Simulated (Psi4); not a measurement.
**BH$_{2}$F: excited-state calculation (part 1 of 3)**

The run: excited-state calculation of BH$_{2}$F, SMILES [H]B([H])F. Method and program: EOM-CC2/6-31+G*, RHF (Psi4 1.11).

Some settings of this run were made unusual or wrong on purpose. The geometry comes from this level: GFN2-xTB.

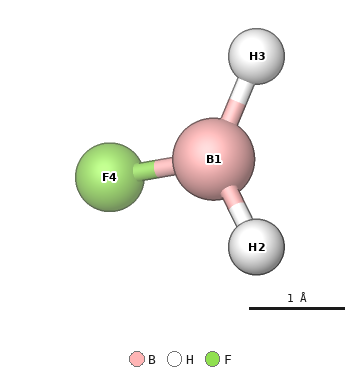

*The structure (ball-and-stick view, seen at a tilt; atoms are numbered from 1 in the order of the input).*

Bond lengths as drawn: B–F 1.31 Å and B–H 1.17 Å.

## The input (job.py)
```python
import psi4

psi4.set_memory(1600000000)
psi4.set_num_threads(1)
psi4.core.set_output_file('bfh2.out', False)

with open('bfh2.xyz') as f:
    atoms = ''.join(f.readlines()[2:])
mol = psi4.geometry('0 1\n' + atoms + 'symmetry c1')

options = {'basis': '6-31+G*', 'reference': 'rhf', 'scf_type': 'pk', 'roots_per_irrep': [3], 'd_convergence': 1e-14, 'maxiter': 80}
psi4.set_options(options)

e_tot = psi4.properties('eom-cc2', properties=['oscillator_strength'], molecule=mol)
print(f'total energy {e_tot:.8f} hartree = {e_tot * 27.211386:.5f} eV')
for k, v in sorted(psi4.core.scalar_variables().items()):
    print(f'{k:45s} {v:18.10f}')
```

## File bfh2.xyz
```
4
BFH2
B      0.029990     0.049200     0.000600
H      1.198420    -0.033970     0.015630
H     -0.578270     1.050180    -0.019450
F     -0.650140    -1.065400     0.003230
```

Launched with:
```bash
python job.py
```

## Log
```
=> Loading Basis Set <=

    Name: 6-31+G*
    Role: ORBITAL
    Keyword: BASIS

         ---------------------------------------------------------
                                   SCF
                              RHF Reference
                        1 Threads,   1525 MiB Core
         ---------------------------------------------------------

  ==> Geometry <==

    Molecular point group: c1
    Full point group: C1

    Geometry (in Angstrom), charge = 0, multiplicity = 1:

       Center              X                  Y                   Z               Mass
    ------------   -----------------  -----------------  -----------------  -----------------
         B            0.385869288542     0.632370530943    -0.001402305087    11.009305360000
         H            1.554299288542     0.549200530943     0.013627694913     1.007825032230
         H           -0.222390711458     1.633350530943    -0.021452305087     1.007825032230
         F           -0.294260711458    -0.482229469057     0.001227694913    18.998403162730

  Running in c1 symmetry.

  Rotational constants: A =      7.72019  B =      1.09471  C =      0.95876 [cm^-1]
  Rotational constants: A = 231445.53215  B =  32818.45418  C =  28742.80095 [MHz]
  Nuclear repulsion =   27.508348170859016

  Charge       = 0
  Multiplicity = 1
  Electrons    = 16
  Nalpha       = 8
  Nbeta        = 8

  ==> Algorithm <==

  SCF Algorithm Type is PK.
  DIIS enabled.
  MOM disabled.
  Fractional occupation disabled.
  Guess Type is SAD.
  Energy threshold   = 1.00e-10
  Density threshold  = 1.00e-14
  Integral threshold = 1.00e-12

  ==> Primary Basis <==

  Basis Set: 6-31+G*
    Blend: 6-31+G*
    Number of shells: 20
    Number of basis functions: 42
    Number of Cartesian functions: 42
    Spherical Harmonics?: false
    Max angular momentum: 2

  ==> Integral Setup <==

  Using in-core PK algorithm.
   Calculation information:
      Number of atoms:                   4
      Number of AO shells:              20
      Number of primitives:             42
      Number of atomic orbitals:        42
      Number of basis functions:        42

      Integral cutoff                 1.00e-12
      Number of threads:                 1

  Performing in-core PK
  Using 816312 doubles for integral storage.
  We computed 22155 shell quartets total.
  Whereas there are 22155 unique shell quartets.

  ==> DiskJK: Disk-Based J/K Matrices <==

    J tasked:                  Yes
    K tasked:                  Yes
    wK tasked:                  No
    Memory [MiB]:             1144
    Schwarz Cutoff:          1E-12

  Minimum eigenvalue in the overlap matrix is 2.9398738611E-03.
  Reciprocal condition number of the overlap matrix is 4.3711813408E-04.
    Using symmetric orthogonalization.

  ==> Pre-Iterations <==

  SCF Guess: Superposition of Atomic Densities via on-the-fly atomic UHF (no occupation information).

   -------------------------
    Irrep   Nso     Nmo
   -------------------------
     A         42      42
   -------------------------
    Total      42      42
   -------------------------

  ==> Iterations <==

                        Total Energy        Delta E     RMS |[F,P]|

   @RHF iter SAD:  -124.51134954349000   -1.24511e+02   0.00000e+00
   @RHF iter   1:  -125.30361714794255   -7.92268e-01   6.26784e-03 ADIIS/DIIS
   @RHF iter   2:  -125.31884046328807   -1.52233e-02   3.99765e-03 ADIIS/DIIS
   @RHF iter   3:  -125.32711433701311   -8.27387e-03   3.12031e-04 ADIIS/DIIS
   @RHF iter   4:  -125.32723175954283   -1.17423e-04   3.35860e-05 DIIS
   @RHF iter   5:  -125.32723394801228   -2.18847e-06   9.30574e-06 DIIS
   @RHF iter   6:  -125.32723412287174   -1.74859e-07   2.40599e-06 DIIS
   @RHF iter   7:  -125.32723413514042   -1.22687e-08   4.57577e-07 DIIS
   @RHF iter   8:  -125.32723413560214   -4.61725e-10   6.11836e-08 DIIS
   @RHF iter   9:  -125.32723413560983   -7.68807e-12   1.07063e-08 DIIS
   @RHF iter  10:  -125.32723413561007   -2.41585e-13   1.86347e-09 DIIS
   @RHF iter  11:  -125.32723413561010   -2.84217e-14   2.21236e-10 DIIS
   @RHF iter  12:  -125.32723413561004    5.68434e-14   2.36438e-11 DIIS
   @RHF iter  13:  -125.32723413561001    2.84217e-14   3.22982e-12 DIIS
   @RHF iter  14:  -125.32723413561006   -4.26326e-14   3.73026e-13 DIIS
   @RHF iter  15:  -125.32723413560998    7.10543e-14   5.15987e-14 DIIS
   @RHF iter  16:  -125.32723413560991    7.10543e-14   9.20203e-15 DIIS
  Energy and wave function converged.

  ==> Post-Iterations <==

    Orbital Energies [Eh]
    ---------------------

    Doubly Occupied:

       1A    -26.323541     2A     -7.663343     3A     -1.628134
       4A     -0.799151     5A     -0.711848     6A     -0.678868
       7A     -0.634148     8A     -0.492232

    Virtual:

       9A      0.051481    10A      0.073501    11A      0.077723
      12A      0.086723    13A      0.164287    14A      0.303978
      15A      0.346492    16A      0.352341    17A      0.360914
      18A      0.363137    19A      0.437865    20A      0.461985
      21A      0.695842    22A      0.707884    23A      0.765218
      24A      1.051790    25A      1.153158    26A      1.205409
      27A      1.431252    28A      1.513094    29A      1.765359
      30A      1.821720    31A      1.854255    32A      1.856701
      33A      1.965241    34A      2.099918    35A      2.163322
      36A      2.185379    37A      2.328817    38A      2.651500
      39A      2.703956    40A      3.608194    41A      3.817063
      42A      5.275375

    Final Occupation by Irrep:
              A
    DOCC [     8 ]
    NA   [     8 ]
    NB   [     8 ]

  @RHF Final Energy:  -125.32723413560991

   => Energetics <=

    Nuclear Repulsion Energy =             27.5083481708590156
    One-Electron Energy =                -227.8086348264183130
    Two-Electron Energy =                  74.9730525199493769
    Total Energy =                       -125.3272341356099133

Computation Completed

Properties will be evaluated at   0.000000,   0.000000,   0.000000 [a0]

Properties computed using the SCF density matrix

 Multipole Moments:

 ------------------------------------------------------------------------------------
     Multipole            Electronic (a.u.)      Nuclear  (a.u.)        Total (a.u.)
 ------------------------------------------------------------------------------------

 L = 1.  Multiply by 2.5417464519 to convert [e a0] to [Debye]
 Dipole X            :         -0.9395793            1.1582294            0.2186501
 Dipole Y            :         -1.5395002            1.8979247            0.3584245
 Dipole Z            :          0.0074308           -0.0071562            0.0002746
 Magnitude           :                                                    0.4198524

 ------------------------------------------------------------------------------------

	total time  =          1 seconds =       0.02 minutes
 MINTS: Wrapper to libmints.

   Calculation information:
      Number of threads:                 1
      Number of atoms:                   4
      Number of AO shells:              20
      Number of SO shells:              20
      Number of primitives:             42
      Number of atomic orbitals:        42
      Number of basis functions:        42

      Number of irreps:                  1
      Integral cutoff                 1.00e-12
      Number of functions per irrep: [  42 ]

 OEINTS: Overlap, kinetic, potential, dipole, and quadrupole integrals
         stored in file 35.

      Computing two-electron integrals...done
      Computed 377589 non-zero two-electron integrals.
        Stored in file 33.

	Wfn Parameters:
	--------------------
	Wavefunction         = EOM_CC2
	Number of irreps     = 1
	Number of MOs        = 42
	Number of active MOs = 42
	AO-Basis             = NONE
	Semicanonical        = false
	Reference            = RHF
	Print Level          = 1

	IRREP	# MOs	# FZDC	# DOCC	# SOCC	# VIRT	# FZVR
	-----	-----	------	------	------	------	------
	 A	   42	    0	    8	    0	    34	    0
	Transforming integrals...
	IWL integrals will be deleted.
	(OO|OO)...
	Presorting SO-basis two-electron integrals.
	Sorting File: SO Ints (nn|nn) nbuckets = 1
	Constructing frozen core operators
	Starting first half-transformation.
	Sorting half-transformed integrals.
	First half integral transformation complete.
	Starting second half-transformation.
	Two-electron integral transformation complete.
	(OO|OV)...
	Starting second half-transformation.
	Two-electron integral transformation complete.
	(OO|VV)...
	Starting second half-transformation.
	Two-electron integral transformation complete.
	(OV|OO)...
	Starting first half-transformation.
	Sorting half-transformed integrals.
	First half integral transformation complete.
	Starting second half-transformation.
	Two-electron integral transformation complete.
	(OV|OV)...
	Starting second half-transformation.
	Two-electron integral transformation complete.
	(OV|VV)...
	Starting second half-transformation.
	Two-electron integral transformation complete.
	(VV|OO)...
	Starting first half-transformation.
	Sorting half-transformed integrals.
	First half integral transformation complete.
	Starting second half-transformation.
	Two-electron integral transformation complete.
	(VV|OV)...
	Starting second half-transformation.
	Two-electron integral transformation complete.
	(VV|VV)...
	Starting second half-transformation.
	Two-electron integral transformation complete.
	Frozen core energy     =      0.00000000000000

	Size of irrep 0 of <ab|cd> integrals:      1.336 (MW) /     10.691 (MB)
	Total:                                     1.336 (MW) /     10.691 (MB)

	Size of irrep 0 of <ia|bc> integrals:      0.314 (MW) /      2.515 (MB)
	Total:                                     0.314 (MW) /      2.515 (MB)

	Size of irrep 0 of tijab amplitudes:       0.074 (MW) /      0.592 (MB)
	Total:                                     0.074 (MW) /      0.592 (MB)

	Nuclear Rep. energy          =     27.50834817085902
	SCF energy                   =   -125.32723413560991
	One-electron energy          =   -227.80863482641877
	Two-electron energy          =     74.97305251994979
	Reference energy             =   -125.32723413560996

	total time  =          0 seconds =       0.00 minutes
            **************************
            *                        *
            *        CCENERGY        *
            *                        *
            **************************

    Nuclear Rep. energy (wfn)     =   27.508348170859016
    SCF energy          (wfn)     = -125.327234135609913
    Reference energy    (file100) = -125.327234135609956

    Input parameters:
    -----------------
    Wave function   =     EOM_CC2
    Reference wfn   =     RHF
    Brueckner       =     No
    Memory (Mbytes) =     1600.0
    Maxiter         =     80
    R_Convergence   =     1.0e-07
    E_Convergence   =     1.0e-08
    Restart         =     Yes
    DIIS            =     Yes
    AO Basis        =     NONE
    ABCD            =     NEW
    Cache Level     =     2
    Cache Type      =     LOW
    Print Level     =     1
    Num. of threads =     1
    # Amps to Print =     10
    Print MP2 Amps? =     No
    Analyze T2 Amps =     No
    Print Pair Ener =     No
    Local CC        =     No
    SCS-MP2         =     False
    SCSN-MP2        =     False
    SCS-CCSD        =     False

MP2 correlation energy -0.2576655029575762
                Solving CC Amplitude Equations
                ------------------------------
  Iter             Energy              RMS        T1Diag      D1Diag    New D1Diag    D2Diag
  ----     ---------------------    ---------   ----------  ----------  ----------   --------
     0        -0.257665502957576    0.000e+00    0.000000    0.000000    0.000000    0.104548
     1        -0.257117066673666    4.431e-02    0.011076    0.033272    0.033272    0.104548
     2        -0.261276431854085    1.393e-02    0.012100    0.037674    0.037674    0.109692
     3        -0.262509374861745    8.967e-03    0.015197    0.049437    0.049437    0.111978
     4        -0.262525755104238    1.982e-03    0.015691    0.052031    0.052031    0.112689
     5        -0.262531361680339    7.548e-04    0.015820    0.052983    0.052983    0.112843
     6        -0.262536219849540    1.419e-04    0.015836    0.053109    0.053109    0.112860
     7        -0.262537360958726    4.123e-05    0.015839    0.053137    0.053137    0.112866
     8        -0.262537268899185    1.047e-05    0.015838    0.053138    0.053138    0.112867
     9        -0.262537238848575    2.901e-06    0.015838    0.053137    0.053137    0.112867
    10        -0.262537221008360    8.149e-07    0.015838    0.053138    0.053138    0.112867
    11        -0.262537227053355    2.309e-07    0.015838    0.053138    0.053138    0.112867
    12        -0.262537224106417    7.581e-08    0.015838    0.053138    0.053138    0.112867

    Iterations converged.

    Largest TIA Amplitudes:
              5   4         0.0373587519
              5   0         0.0328296591
              4   8         0.0209704183
              5   9        -0.0145525973
              5  13         0.0113830625
              3   6         0.0113391240
              4  10         0.0107720053
              3  11         0.0091446237
              6   5         0.0085576305
              7   8        -0.0083605428

    Largest TIjAb Amplitudes:
      5   5  23  23        -0.0252662148
      4   4  22  22        -0.0229748461
      7   7   5   5        -0.0226768736
      5   5   4   4        -0.0217542707
      7   7  10  10        -0.0212908195
      6   6   5   5        -0.0201814589
      6   6  14  14        -0.0196150172
      4   5  22  23        -0.0183271920
      5   4  23  22        -0.0183271920
      7   7  16  16        -0.0171916873
```

The Psi4 run behind this (4 atoms in its input) took 4.8 s of wall time on one thread of Intel Xeon Platinum 8375C (Ice Lake). The host was shared with other jobs, which can slow a run.
